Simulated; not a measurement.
## Geometry relaxation, with input and output: GeSi (part 1 of 2)

System: GeSi (slab, 4 atoms in the cell).
Method: DFT PBE+D3(BJ), scalar-relativistic, plane waves, PAW, PAW set soft_1, no spin polarisation.

The input holds or restrains some coordinates. Forces given for the steps count only the free coordinates. Figures and captions count atoms from 1; the log counts them from 0 in places.

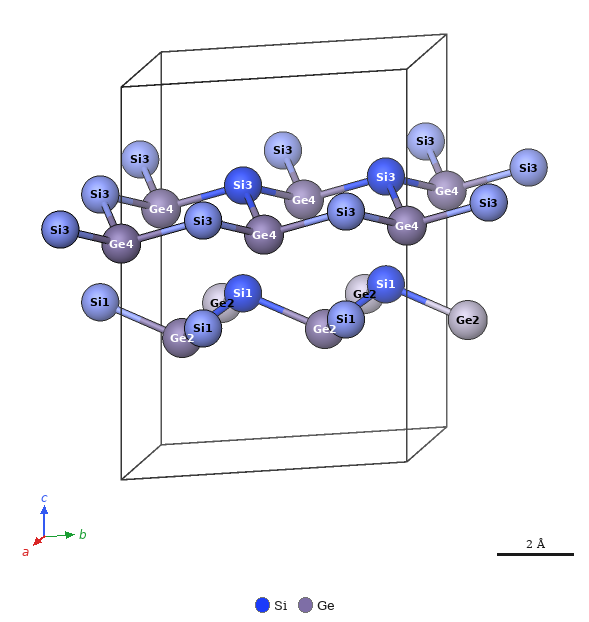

Figure 1. The structure as given in the input (ball-and-stick view of the 1 × 2 repeat of the cell, with the vacuum cut short, seen slightly off an axis; neighbours outside the cell are drawn fainter; atoms are numbered from 1 in the order of the input). An atom can appear more than once, as a periodic image. Near neighbours in the periodic cell (some may lie outside the picture): Si has 3 Ge at 2.40 to 2.41 Å; Ge has 3 Si at 2.40 to 2.41 Å.

Input file
```yaml
crystal:
  lattice:
    - [3.9206508983, 0.0, 0.0]
    - [-1.9603254491, 3.3953832773, 0.0]
    - [0.0, 0.0, 18.6760196397]
  atoms:
    - { symbol: Si, position: [0.3333333333, 0.6666666667, 0.2850808492] }
    - { symbol: Ge, position: [0.6666666667, 0.3333333333, 0.2409506997] }
    - { symbol: Si, position: [1.3333333333, 0.6666666667, 0.4436012389] }
    - { symbol: Ge, position: [1.0, 1.0, 0.4012718792] }
basis:
  ecutwfc: 420
kpoints:
  mp_grid: { grid: [9, 9, 1] }
hamiltonian:
  xc: pbe
  pseudopotentials: { kind: paw, paw: { folder: soft_1 } }
  dispersion: d3bj
scf:
  occupations: { method: gaussian, width: 0.1 }
output:
  forces: true
  eigenvalues: true
relax:
  adjacent_minimum: "off"
  f_tol: 0.003
  max_steps: 20
  constraints: [{ site: 1 }, { sites: [0, 2, 3], fix: xy }]
efield:
  axis: 3
  dipole_correction: true
  ramp_width: 0.04
```

Machine: 1 thread of Intel Xeon (Sapphire Rapids), 32 GiB of memory available, shared host.

Launched with:
```bash
dft run input.yaml --threads 1 --pin off --max-ram 3072MiB --backend cpu --events-out ev --progress --plain --runs-dir out
```

The program's output
```
Engine: dft, x86_64-unknown-linux-gnu
Pseudopotentials: kind: paw
Pseudopotential: Si, paw, valence charge 4, recommended cutoff 420 eV (normal), [file]
Pseudopotential: Ge, paw, valence charge 14, recommended cutoff 420 eV (normal), [file]
Functional definition: PBE
  parameter kappa = 0.804
  parameter beta = 0.06672455060314922
  exchange = pbe_x(kappa = kappa, mu = beta*pi^2/3)
  correlation = pbe_c(beta = beta)
Crystal: 4 atoms, lattice volume = 248.617 Å³
Basis set: ecut = 420 eV, 4935 PW (Γ), exchange–correlation on 54×54×250 points (8 copies of the dense FFT grid, shifted against one another)
Bands: 22, of which v1, the nominal top of the filled ones, is band 18 counted from 1 (17 counted from 0)
Symmetry: 6 space group operations
Space group: P3m1 (ITA 156), of the structure as read, at distance tolerance 6.3e-5 Å
k-points: 12 of 81 (time reversal used)
Non-local potential: Si, projectors of the file, l = 0: 2, l = 1: 2, l = 2: 1
Non-local potential: Ge, projectors of the file, l = 0: 2, l = 1: 2, l = 2: 3, l = 3: 1
PAW form: soft (Blöchl's): semilocal exchange-correlation on the pseudo side does not see the compensation charge
PAW one-centre angular grid: Si, 110 points (default); XC on 64 Gauss nodes
PAW one-centre angular grid: Ge, 590 points (default); XC on 64 Gauss nodes
Initial density: superposition of atomic densities (neutral atoms: chi_scale 0, normalization atom)
Initial wavefunctions: pseudopotential atomic-orbital guess
Functional: x = pbe(κ = 0.804, μ = 0.2195149727645171), c = pbe(β = 0.06672455060314922)
SCF iter   1: F=—  HF=-9860.729383 eV  |F-HF|=—  |Δ(HF+E_count)|=         —  Δρ=2.02e-2  dr2=1.32e0  ethr=3.10e-3  p=-0.000 e·Å  D=-9.02e-7 V/Å  ΔV_dip=0.00 eV  dr2_dipole=4.58e-2  V_vac-E_F(+/−)=5.96/5.96 eV  ⟨swp⟩=8.2  Hψ=1497  notcnv=0
efield: sawtooth ramp at fractional position 0.8223 (placed from the atoms, in the widest stretch of the axis that holds none; the zero of the levels goes with the place), width 0.0400; the density the first Hamiltonian is built on has a dipole p = -0.000 e·Å; the dipole correction subtracts the counter field D = -9.02e-7 V/Å, which shifts the + side's vacuum level by +0.00 eV against the − side's; the planar-averaged density in the ramp window peaks in size at 6.6e-7 e/Å³
preconditioner: auto → LDOS  [insulator: Δε(μ)=0.197 eV  Ē_g=7.314 eV  σ=0.100 eV  W_gap=0.65  n_scr=40 (ndim 8)  ℏωp=9.4 eV  f_vac=0.581  D(μ)=0.83/eV (n_scr^D=4)  ε∞_Penn≈2.7  β→1.0]
SCF iter   2: F=—  HF=-9860.499998 eV  |F-HF|=—  |Δ(HF+E_count)|=   2.29e-1  Δρ=6.20e-3  dr2=3.58e-1  ethr=3.10e-3  p=0.058 e·Å  D=4.19e-2 V/Å  ΔV_dip=-0.78 eV  dr2_dipole=9.24e-2  V_vac-E_F(+/−)=4.10/4.89 eV  ⟨swp⟩=3.1  Hψ=528  notcnv=0
SCF iter   3: F=—  HF=-9860.473638 eV  |F-HF|=—  |Δ(HF+E_count)|=   2.64e-2  Δρ=2.79e-3  dr2=3.04e-1  ethr=9.94e-4  p=-0.025 e·Å  D=-1.86e-2 V/Å  ΔV_dip=0.35 eV  dr2_dipole=1.35e-1  V_vac-E_F(+/−)=5.06/4.71 eV  ⟨swp⟩=3.4  Hψ=428  notcnv=0
SCF iter   4: F=—  HF=-9860.450494 eV  |F-HF|=—  |Δ(HF+E_count)|=   2.31e-2  Δρ=1.65e-3  dr2=6.74e-2  ethr=8.44e-4  p=0.001 e·Å  D=4.91e-4 V/Å  ΔV_dip=-0.01 eV  dr2_dipole=2.58e-2  V_vac-E_F(+/−)=4.83/4.84 eV  ⟨swp⟩=1.1  Hψ=361  notcnv=0
SCF iter   5: F=—  HF=-9860.441927 eV  |F-HF|=—  |Δ(HF+E_count)|=   8.57e-3  Δρ=4.26e-4  dr2=4.36e-3  ethr=1.87e-4  p=0.015 e·Å  D=1.11e-2 V/Å  ΔV_dip=-0.21 eV  dr2_dipole=1.42e-3  V_vac-E_F(+/−)=4.67/4.88 eV  ⟨swp⟩=1.3  Hψ=268  notcnv=0
SCF iter   6: F=—  HF=-9860.441536 eV  |F-HF|=—  |Δ(HF+E_count)|=   3.91e-4  Δρ=1.25e-4  dr2=8.22e-5  ethr=1.21e-5  p=0.019 e·Å  D=1.38e-2 V/Å  ΔV_dip=-0.26 eV  dr2_dipole=2.04e-6  V_vac-E_F(+/−)=4.61/4.87 eV  ⟨swp⟩=2.0  Hψ=312  notcnv=0
SCF iter   7: F=—  HF=-9860.441560 eV  |F-HF|=—  |Δ(HF+E_count)|=   2.32e-5  Δρ=5.03e-5  dr2=9.50e-6  ethr=2.28e-7  p=0.019 e·Å  D=1.37e-2 V/Å  ΔV_dip=-0.26 eV  dr2_dipole=1.30e-6  V_vac-E_F(+/−)=4.60/4.86 eV  ⟨swp⟩=2.2  Hψ=484  notcnv=0
SCF iter   8: F=—  HF=-9860.441560 eV  |F-HF|=—  |Δ(HF+E_count)|=   2.73e-7  Δρ=1.34e-5  dr2=7.82e-7  ethr=2.64e-8  p=0.019 e·Å  D=1.36e-2 V/Å  ΔV_dip=-0.25 eV  dr2_dipole=4.84e-8  V_vac-E_F(+/−)=4.60/4.85 eV  ⟨swp⟩=3.0  Hψ=514  notcnv=0
SCF iter   9: F=—  HF=-9860.441560 eV  |F-HF|=—  |Δ(HF+E_count)|=   9.92e-8  Δρ=5.53e-6  dr2=2.49e-7  ethr=6.25e-10  p=0.019 e·Å  D=1.35e-2 V/Å  ΔV_dip=-0.25 eV  dr2_dipole=2.45e-8  V_vac-E_F(+/−)=4.60/4.85 eV  ⟨swp⟩=8.8  Hψ=1320  notcnv=0
SCF iter  10: F=-9860.441560 eV  HF=-9860.441560 eV  |F-HF|=6.44e-9  |Δ(HF+E_count)|=   1.59e-9  Δρ=1.56e-6  dr2=7.89e-9  ethr=6.25e-10  p=0.019 e·Å  D=1.35e-2 V/Å  ΔV_dip=-0.25 eV  dr2_dipole=7.00e-10  V_vac-E_F(+/−)=4.60/4.85 eV  ⟨swp⟩=5.2  Hψ=930  notcnv=0
SCF 1 converged in 10 iterations: F = -9860.441560 eV  dr2 = 7.89e-9
  greatest PAW one-centre occupation: 0.998 electrons in one spin orbital (limit 2), on the Ge atom at site 3 (counted from 0), in its partial waves of l = 2
relax step   1: F+E_penalty+E_count = -9860.44156001 eV  Δ(F+E_penalty+E_count) = +0.000e0 eV  max|allowed force component| = 2.066e-1 eV/Å  Δτ_max = 0.0000 Å  (10 SCF iters, dr2 threshold 2.25e-7 eV, accepted)
Initial density: handed on by an earlier stage of this run
Initial wavefunctions: those handed on with the density
iter 1 solved again at ethr=2.49e-4 eV; its pass at ethr=3.10e-3 eV (dr2=8.97e-2 eV) is discarded
SCF iter   1: F=—  HF=-9860.497463 eV  |F-HF|=—  |Δ(HF+E_count)|=         —  Δρ=5.73e-3  dr2=9.16e-2  ethr=2.49e-4  p=0.019 e·Å  D=1.35e-2 V/Å  ΔV_dip=-0.25 eV  dr2_dipole=1.02e-2  V_vac-E_F(+/−)=4.66/4.91 eV  ⟨swp⟩=1.1  Hψ=1391  notcnv=0
efield: sawtooth ramp at fractional position 0.8223 (handed on by an earlier solve), width 0.0400; the density the first Hamiltonian is built on has a dipole p = 0.019 e·Å; the dipole correction subtracts the counter field D = 1.35e-2 V/Å, which shifts the + side's vacuum level by -0.25 eV against the − side's; the planar-averaged density in the ramp window peaks in size at 6.4e-7 e/Å³
preconditioner: auto → LDOS  [insulator: Δε(μ)=0.480 eV  Ē_g=7.069 eV  σ=0.100 eV  W_gap=0.52  n_scr=40 (ndim 8)  ℏωp=9.4 eV  f_vac=0.584  D(μ)=0.78/eV (n_scr^D=4)  ε∞_Penn≈2.8  β→1.0]
SCF iter   2: F=—  HF=-9860.531350 eV  |F-HF|=—  |Δ(HF+E_count)|=   3.39e-2  Δρ=4.03e-3  dr2=2.91e-1  ethr=2.49e-4  p=-0.010 e·Å  D=-6.97e-3 V/Å  ΔV_dip=0.13 eV  dr2_dipole=6.30e-2  V_vac-E_F(+/−)=5.01/4.88 eV  ⟨swp⟩=3.2  Hψ=577  notcnv=0  recentre
SCF iter   3: F=—  HF=-9860.487641 eV  |F-HF|=—  |Δ(HF+E_count)|=   4.37e-2  Δρ=1.95e-3  dr2=1.04e-2  ethr=2.49e-4  p=0.019 e·Å  D=1.35e-2 V/Å  ΔV_dip=-0.25 eV  dr2_dipole=8.64e-4  V_vac-E_F(+/−)=4.65/4.90 eV  ⟨swp⟩=2.8  Hψ=559  notcnv=0
SCF iter   4: F=—  HF=-9860.487266 eV  |F-HF|=—  |Δ(HF+E_count)|=   3.75e-4  Δρ=2.05e-4  dr2=4.19e-4  ethr=2.89e-5  p=0.019 e·Å  D=1.39e-2 V/Å  ΔV_dip=-0.26 eV  dr2_dipole=6.74e-5  V_vac-E_F(+/−)=4.64/4.90 eV  ⟨swp⟩=2.8  Hψ=515  notcnv=0
SCF iter   5: F=—  HF=-9860.487195 eV  |F-HF|=—  |Δ(HF+E_count)|=   7.10e-5  Δρ=7.41e-5  dr2=2.02e-5  ethr=1.16e-6  p=0.019 e·Å  D=1.36e-2 V/Å  ΔV_dip=-0.25 eV  dr2_dipole=3.09e-11  V_vac-E_F(+/−)=4.64/4.89 eV  ⟨swp⟩=2.0  Hψ=481  notcnv=0
SCF iter   6: F=-9860.487197 eV  HF=-9860.487197 eV  |F-HF|=5.42e-8  |Δ(HF+E_count)|=   2.26e-6  Δρ=1.77e-5  dr2=8.41e-7  ethr=7.41e-9  p=0.019 e·Å  D=1.36e-2 V/Å  ΔV_dip=-0.25 eV  dr2_dipole=1.64e-8  V_vac-E_F(+/−)=4.64/4.89 eV  ⟨swp⟩=9.2  Hψ=1400  notcnv=0
WARN: dispersion: an atom stands within reach of a switch of its C6 between two reference coordination numbers of its element: through that C6 alone, e_disp changes by 0.025 eV or more while the distances to its neighbours run over a stretch of 0.05 Å that contains this geometry (sites counted from 0 in the run's list of atoms or, in a supercell that it derives, in that cell's: here a list of 4) — site 0 (Si): coordination number 3.358 (about 3.21 to 3.51 with every neighbour 0.05 Å farther or nearer), switch near 3.404 between the references 2.941 (weight 0.58) and 3.868 (weight 0.42), e_disp changing by some 0.03 eV. This is how the published method behaves, and the energy and the forces stay consistent. Where you compare this geometry's total energy with another's, compare their components.e_disp too, and, where the geometries are yours to choose, keep both on one side of the switch, which a site's coordination number tells: a relaxation that ends in reach of it can search the other side under relax.adjacent_minimum: search, except where no move that the cell, the constraints and the symmetry allow carries the atom there
SCF 2 converged in 6 iterations: F = -9860.487197 eV  dr2 = 8.41e-7
relax step   2: F+E_penalty+E_count = -9860.48719739 eV  Δ(F+E_penalty+E_count) = -4.564e-2 eV  max|allowed force component| = 2.537e-1 eV/Å  Δτ_max = 0.1940 Å  (6 SCF iters, dr2 threshold 2.67e-6 eV, accepted)
SCF iter   1: F=—  HF=-9860.492638 eV  |F-HF|=—  |Δ(HF+E_count)|=         —  Δρ=5.32e-3  dr2=5.76e-2  ethr=1.73e-3  p=0.019 e·Å  D=1.36e-2 V/Å  ΔV_dip=-0.25 eV  dr2_dipole=1.10e-3  V_vac-E_F(+/−)=4.65/4.90 eV  ⟨swp⟩=5.0  Hψ=975  notcnv=0
efield: sawtooth ramp at fractional position 0.8223 (handed on by an earlier solve), width 0.0400; the density the first Hamiltonian is built on has a dipole p = 0.019 e·Å; the dipole correction subtracts the counter field D = 1.36e-2 V/Å, which shifts the + side's vacuum level by -0.25 eV against the − side's; the planar-averaged density in the ramp window peaks in size at 1.0e-6 e/Å³
preconditioner: auto → LDOS  [insulator: Δε(μ)=0.227 eV  Ē_g=7.132 eV  σ=0.100 eV  W_gap=0.89  n_scr=40 (ndim 8)  ℏωp=9.4 eV  f_vac=0.579  D(μ)=0.23/eV (n_scr^D=2)  ε∞_Penn≈2.7  β→1.0]
SCF iter   2: F=—  HF=-9860.502000 eV  |F-HF|=—  |Δ(HF+E_count)|=   9.36e-3  Δρ=2.67e-3  dr2=8.88e-2  ethr=1.60e-4  p=0.007 e·Å  D=5.08e-3 V/Å  ΔV_dip=-0.09 eV  dr2_dipole=4.79e-3  V_vac-E_F(+/−)=4.86/4.96 eV  ⟨swp⟩=3.0  Hψ=656  notcnv=0
SCF iter   3: F=—  HF=-9860.486539 eV  |F-HF|=—  |Δ(HF+E_count)|=   1.55e-2  Δρ=5.57e-4  dr2=5.18e-3  ethr=1.60e-4  p=0.021 e·Å  D=1.55e-2 V/Å  ΔV_dip=-0.29 eV  dr2_dipole=6.37e-4  V_vac-E_F(+/−)=4.61/4.90 eV  ⟨swp⟩=2.3  Hψ=377  notcnv=0
SCF iter   4: F=—  HF=-9860.485801 eV  |F-HF|=—  |Δ(HF+E_count)|=   7.39e-4  Δρ=1.05e-4  dr2=8.87e-5  ethr=1.44e-5  p=0.017 e·Å  D=1.25e-2 V/Å  ΔV_dip=-0.23 eV  dr2_dipole=7.17e-7  V_vac-E_F(+/−)=4.67/4.91 eV  ⟨swp⟩=2.0  Hψ=315  notcnv=0
SCF iter   5: F=—  HF=-9860.485736 eV  |F-HF|=—  |Δ(HF+E_count)|=   6.46e-5  Δρ=3.32e-5  dr2=4.91e-6  ethr=2.46e-7  p=0.017 e·Å  D=1.25e-2 V/Å  ΔV_dip=-0.23 eV  dr2_dipole=2.10e-7  V_vac-E_F(+/−)=4.68/4.91 eV  ⟨swp⟩=2.0  Hψ=480  notcnv=0
SCF iter   6: F=-9860.485735 eV  HF=-9860.485735 eV  |F-HF|=2.72e-7  |Δ(HF+E_count)|=   1.34e-6  Δρ=9.12e-6  dr2=2.10e-7  ethr=1.12e-8  p=0.017 e·Å  D=1.25e-2 V/Å  ΔV_dip=-0.23 eV  dr2_dipole=1.20e-9  V_vac-E_F(+/−)=4.68/4.91 eV  ⟨swp⟩=8.4  Hψ=1359  notcnv=0
SCF 3 converged in 6 iterations: F = -9860.485735 eV  dr2 = 2.10e-7
relax step   3: F+E_penalty+E_count = -9860.48573463 eV  Δ(F+E_penalty+E_count) = +1.463e-3 eV  max|allowed force component| = 1.527e-1 eV/Å  Δτ_max = 0.1919 Å  (6 SCF iters, dr2 threshold 4.02e-6 eV, rejected (line search))
SCF iter   1: F=—  HF=-9860.505539 eV  |F-HF|=—  |Δ(HF+E_count)|=         —  Δρ=4.36e-3  dr2=5.91e-2  ethr=1.33e-3  p=0.017 e·Å  D=1.25e-2 V/Å  ΔV_dip=-0.23 eV  dr2_dipole=1.02e-2  V_vac-E_F(+/−)=4.63/4.87 eV  ⟨swp⟩=4.3  Hψ=864  notcnv=0
efield: sawtooth ramp at fractional position 0.8223 (handed on by an earlier solve), width 0.0400; the density the first Hamiltonian is built on has a dipole p = 0.017 e·Å; the dipole correction subtracts the counter field D = 1.25e-2 V/Å, which shifts the + side's vacuum level by -0.23 eV against the − side's; the planar-averaged density in the ramp window peaks in size at 3.6e-7 e/Å³
preconditioner: auto → LDOS  [metal: Δε(μ)=0.102 eV  Ē_g=7.170 eV  σ=0.100 eV  W_gap=0.49  n_scr=40 (ndim 8)  ℏωp=9.4 eV  f_vac=0.589  D(μ)=0.72/eV (n_scr^D=4)  β→1.0]
SCF iter   2: F=—  HF=-9860.518421 eV  |F-HF|=—  |Δ(HF+E_count)|=   1.29e-2  Δρ=2.61e-3  dr2=1.16e-1  ethr=1.64e-4  p=0.040 e·Å  D=2.89e-2 V/Å  ΔV_dip=-0.54 eV  dr2_dipole=2.69e-2  V_vac-E_F(+/−)=4.38/4.92 eV  ⟨swp⟩=2.9  Hψ=657  notcnv=0
SCF iter   3: F=—  HF=-9860.499852 eV  |F-HF|=—  |Δ(HF+E_count)|=   1.86e-2  Δρ=5.75e-4  dr2=2.12e-3  ethr=1.64e-4  p=0.019 e·Å  D=1.37e-2 V/Å  ΔV_dip=-0.26 eV  dr2_dipole=1.32e-4  V_vac-E_F(+/−)=4.65/4.90 eV  ⟨swp⟩=2.3  Hψ=376  notcnv=0
SCF iter   4: F=—  HF=-9860.499823 eV  |F-HF|=—  |Δ(HF+E_count)|=   2.87e-5  Δρ=1.41e-4  dr2=1.84e-4  ethr=5.89e-6  p=0.019 e·Å  D=1.40e-2 V/Å  ΔV_dip=-0.26 eV  dr2_dipole=3.19e-5  V_vac-E_F(+/−)=4.63/4.89 eV  ⟨swp⟩=2.0  Hψ=361  notcnv=0
SCF iter   5: F=—  HF=-9860.499806 eV  |F-HF|=—  |Δ(HF+E_count)|=   1.67e-5  Δρ=4.07e-5  dr2=8.10e-6  ethr=5.10e-7  p=0.020 e·Å  D=1.43e-2 V/Å  ΔV_dip=-0.27 eV  dr2_dipole=5.30e-7  V_vac-E_F(+/−)=4.63/4.90 eV  ⟨swp⟩=2.0  Hψ=324  notcnv=0
SCF iter   6: F=—  HF=-9860.499770 eV  |F-HF|=—  |Δ(HF+E_count)|=   3.64e-5  Δρ=1.44e-5  dr2=4.58e-7  ethr=2.25e-8  p=0.020 e·Å  D=1.42e-2 V/Å  ΔV_dip=-0.27 eV  dr2_dipole=5.63e-8  V_vac-E_F(+/−)=4.63/4.90 eV  ⟨swp⟩=2.0  Hψ=481  notcnv=0
SCF iter   7: F=-9860.499770 eV  HF=-9860.499770 eV  |F-HF|=7.08e-9  |Δ(HF+E_count)|=   1.70e-7  Δρ=3.86e-6  dr2=4.07e-8  ethr=2.78e-10  p=0.020 e·Å  D=1.42e-2 V/Å  ΔV_dip=-0.27 eV  dr2_dipole=2.49e-9  V_vac-E_F(+/−)=4.63/4.90 eV  ⟨swp⟩=7.1  Hψ=1297  notcnv=0
SCF 4 converged in 7 iterations: F = -9860.499770 eV  dr2 = 4.07e-8
relax step   4: F+E_penalty+E_count = -9860.49977017 eV  Δ(F+E_penalty+E_count) = -1.257e-2 eV  max|allowed force component| = 1.174e-1 eV/Å  Δτ_max = 0.0715 Å  (7 SCF iters, dr2 threshold 1.00e-7 eV, accepted)
```

The PBE+D3(BJ) relaxation behind this (4 atoms in its input) needed 34 s of wall time on one thread of Intel Xeon Platinum 8488C (Sapphire Rapids). The machine was shared, and the program was a development build.
